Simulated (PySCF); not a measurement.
Run report: CH5AlS, NMR shielding calculation

The run: NMR shielding calculation of CH5AlS, SMILES C[S][AlH2]. Method and program: GIAO PBE0/pcSseg-1 NMR shielding, non-relativistic, gas phase (PySCF 2.14.0).

The geometry comes from this level: GFN2-xTB. Figures and captions count atoms from 1; the log counts them from 0 in places.

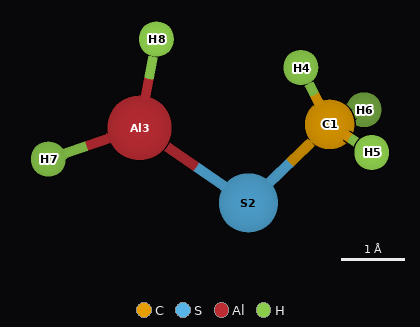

**Figure 1.** The input geometry (ball-and-stick view, seen at a tilt; atoms are numbered from 1 in the order of the input). Sticks mark near contacts.

## Key numbers

```csv
quantity,value
outcome,converged
total energy,−681.412505 hartree
HOMO,−7.25 eV
LUMO,−1.38 eV
dipole moment,1.46 D
"isotropic shielding, C",167.7 ppm
"isotropic shielding, S",572.5 ppm
"isotropic shielding, Al",287.8 ppm
"isotropic shielding, H",26.5 to 29.0 ppm
hardware,"1 CPU thread, shared host"
wall time,2.8 s
peak memory,0.46 GiB
```

## Remarks

Settings chosen away from the usual ones: PBE0/pcSseg-1.

## Input
```
{"job": {"kind": "nmr", "xc": "PBE0", "basis": "pcSseg-1", "pop": false}, "charge": 0, "multiplicity": 1}
C     -1.347489    -0.054933     0.079619
S     -0.080539    -1.360237    -0.208266
Al     1.674451    -0.047611    -0.123931
H     -0.872480     0.922240     0.202152
H     -2.014375    -0.042277    -0.776414
H     -1.900174    -0.317952     0.975594
H      3.115769    -0.548927    -0.297128
H      1.433895     1.459109     0.123811
```

The first line tells a small driver script what to run in PySCF; the rest is the geometry in Å.

Run as:
```bash
OMP_NUM_THREADS=1 python <driver script> task.json out
```

## What the program printed
```
coarse grid: 7440 points
cycle   1  E = -681.3734903733  dE = -4.293e-02  |g| = 2.415e-01  |ddm| = 2.444e+00
cycle   2  E = -681.3716913967  dE =  1.799e-03  |g| = 2.661e-01  |ddm| = 6.374e-01
cycle   3  E = -681.3931928283  dE = -2.150e-02  |g| = 3.417e-02  |ddm| = 3.624e-01
cycle   4  E = -681.3935143711  dE = -3.215e-04  |g| = 6.568e-03  |ddm| = 4.386e-02
cycle   5  E = -681.3935255590  dE = -1.119e-05  |g| = 1.433e-03  |ddm| = 7.969e-03
cycle   6  E = -681.3935259922  dE = -4.332e-07  |g| = 8.179e-04  |ddm| = 1.870e-03
final grid: 61704 points
cycle   7  E = -681.4124931748  dE = -7.194e-06  |g| = 6.895e-03  |ddm| = 1.578e-02
cycle   8  E = -681.4124840615  dE =  9.113e-06  |g| = 9.015e-03  |ddm| = 1.303e-02
cycle   9  E = -681.4125048681  dE = -2.081e-05  |g| = 2.937e-04  |ddm| = 7.988e-03
cycle  10  E = -681.4125048955  dE = -2.741e-08  |g| = 4.770e-05  |ddm| = 4.512e-04
cycle  11  E = -681.4125048960  dE = -4.341e-10  |g| = 2.797e-05  |ddm| = 7.434e-05
```

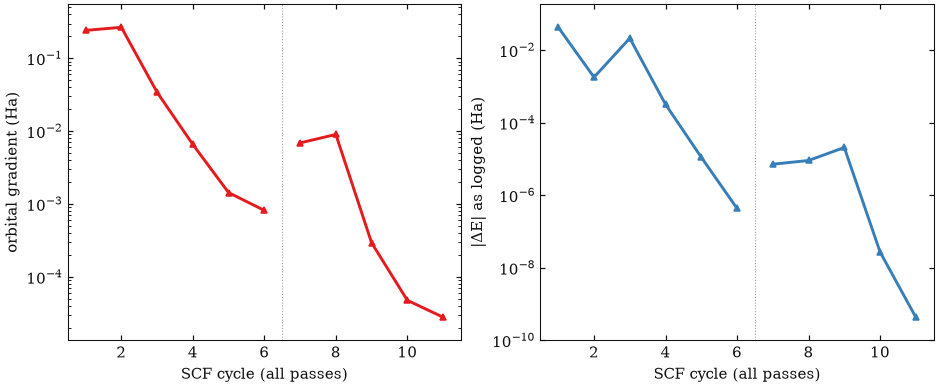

**Figure 2.** Convergence of the self-consistent field: orbital gradient and size of the energy change against the SCF cycle. The dotted line marks the change from a coarse to the final integration grid. The first 6 cycles use a coarse grid, the final grid takes over at cycle 7, and the field converges after 11 cycles in all.

```
converged SCF energy = -681.4125048960

GIAO shielding tensors (ppm)
atom      isotropic    diamagn.    paramagn.     s11        s22        s33       span
  0 C      167.719     250.756     -83.037    150.602    162.264    190.293     39.691
  1 S      572.460    1057.526    -485.067    375.694    638.114    703.571    327.877
  2 Al     287.770     795.121    -507.351    238.037    293.463    331.810     93.772
  3 H       28.973      31.196      -2.223     23.413     28.208     35.296     11.884
  4 H       29.027      29.752      -0.725     23.390     26.786     36.904     13.514
  5 H       29.031      29.755      -0.724     23.394     26.791     36.909     13.515
  6 H       26.472      28.477      -2.004     23.768     23.823     31.827      8.059
  7 H       26.485      29.359      -2.874     24.258     24.863     30.334      6.076
```

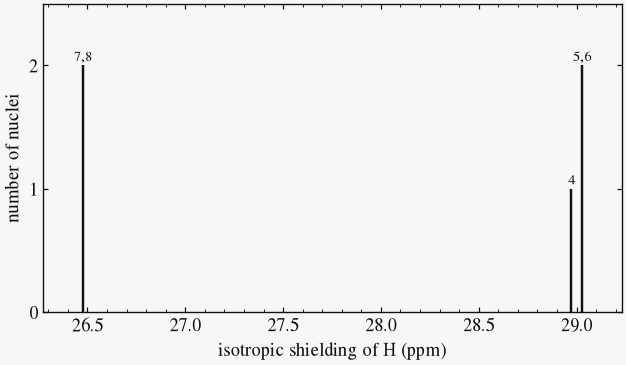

**Figure 3.** Isotropic shieldings of the hydrogen nuclei in this fixed geometry, labelled by atom number; shielding grows to the right, so chemical shift grows to the left. The least shielded is H7 (26.5 ppm), the most shielded H6 (29.0 ppm).

Hardware: one thread of Arm Neoverse V1. The machine was shared with other jobs.
